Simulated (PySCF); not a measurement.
```xyz
13
charge 0, multiplicity 1
C     1.8451    0.1930   -0.5520
C     1.6653   -0.6543    0.4621
S     0.1570   -1.3173    1.0043
C    -0.9373   -0.7672   -0.3833
C    -1.3914    0.6943   -0.1779
H     1.0944    0.4340   -1.2388
H     2.8766    0.5175   -0.7292
H     2.5113   -1.0443    1.0614
H    -0.4934   -0.8333   -1.3585
H    -1.7432   -1.4818   -0.2837
H    -2.1358    1.0106   -0.8589
H    -0.4807    1.3270   -0.0979
H    -1.8140    0.8525    0.7634
```

Geometry: a frame of a GFN2-xTB molecular-dynamics simulation, not a minimum.

Describe the molecule in this file.

Formula C4H8S. SMILES: `C=CSCC`. It has no ring. Among its groups: alkene, thioether. Coordination: 2 C trigonal planar; 1 S bent; 2 C tetrahedral.

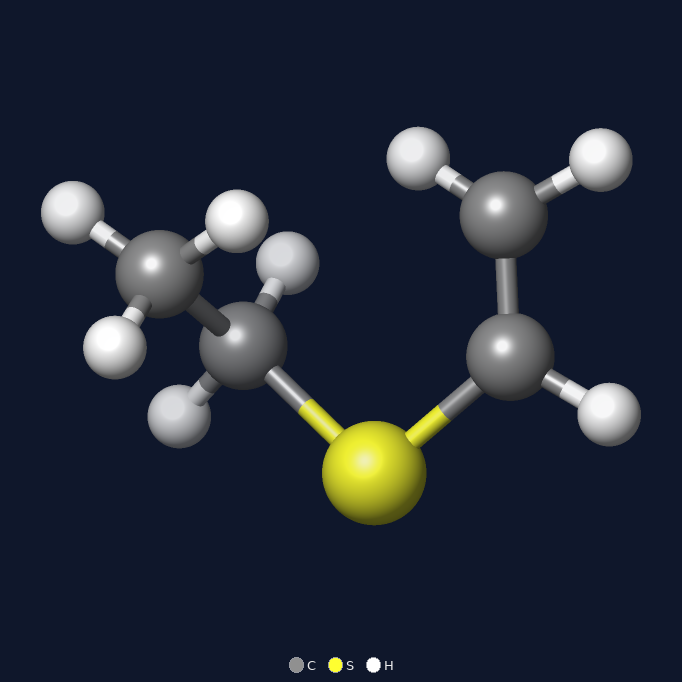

Cost: the PBE0/pcSseg-1 NMR shielding run behind this (13 atoms in its input) took 30 s (wall time) on one thread (processor not recorded).
